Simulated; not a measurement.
```xyz
10

C     0.5815   -0.1337    1.2731
Ga    2.6216    0.9279    1.5640
Si    0.0880   -1.4930   -2.0573
Si   -0.2610   -0.0143   -0.2665
H    -1.2452   -2.0554   -2.3964
H     1.0406   -2.5217   -1.5634
H     0.6534   -0.6811   -3.1684
H     0.1339    0.4056    2.1203
H     0.9764   -1.1211    1.5482
H    -1.0887    1.2080   -0.4448
```

Geometry: PBE0-D3(BJ)/pcseg-1.

All numbers below come from isolated molecule in a Gaussian basis; Kohn-Sham density functional theory, functional PBE0.

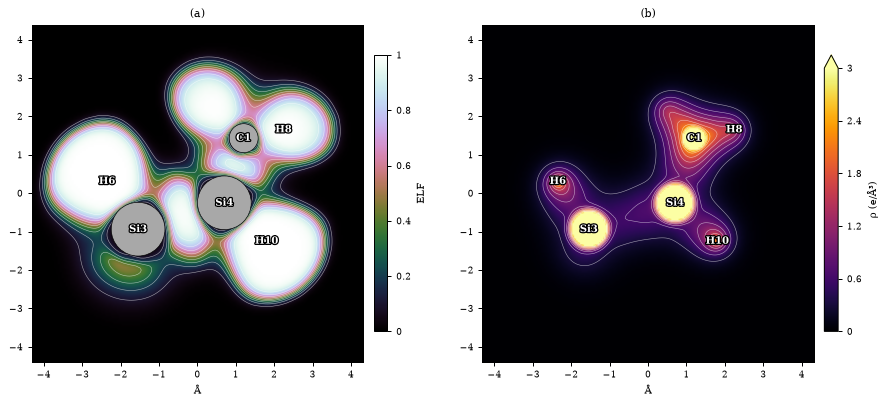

CH6GaSi2 (charge +1). (a) electron localisation function; (b) total electron density on the plane of atoms Si4, Si3 and H6. Grey discs cover the atomic cores in the ELF map.

What do the fields say about this system?

- Atoms in the plane: C, Si and H.
- C–Si (1.76 Å): ρ is about 1.1 e/Å³ halfway; the ELF peaks at about 0.95 between the atoms, as expected for a covalent bond.
- Si–Si (2.35 Å): the density is about 0.62 e/Å³ at the midpoint; the ELF peaks at about 1 between the atoms (a covalent bond).
- C–H (1.10 Å): ρ at the midpoint is about 1.9 e/Å³; the ELF climbs to about 1 towards the hydrogen, as it does in any bond to H; an ordinary covalent bond to hydrogen.
- Si–H (1.49 Å): ρ at the midpoint is about 0.81 e/Å³; the ELF climbs to about 1 towards the hydrogen.

The run behind this (10 atoms in its input) took 29 s on 2 threads of AMD EPYC (Zen 3). Launch command: `dft run input.yaml --threads 2 --pin off --max-ram 4350MiB --events-out events.jsonl --progress --plain --runs-dir runs`. The host was shared, so the time is rough. The program was a development build.
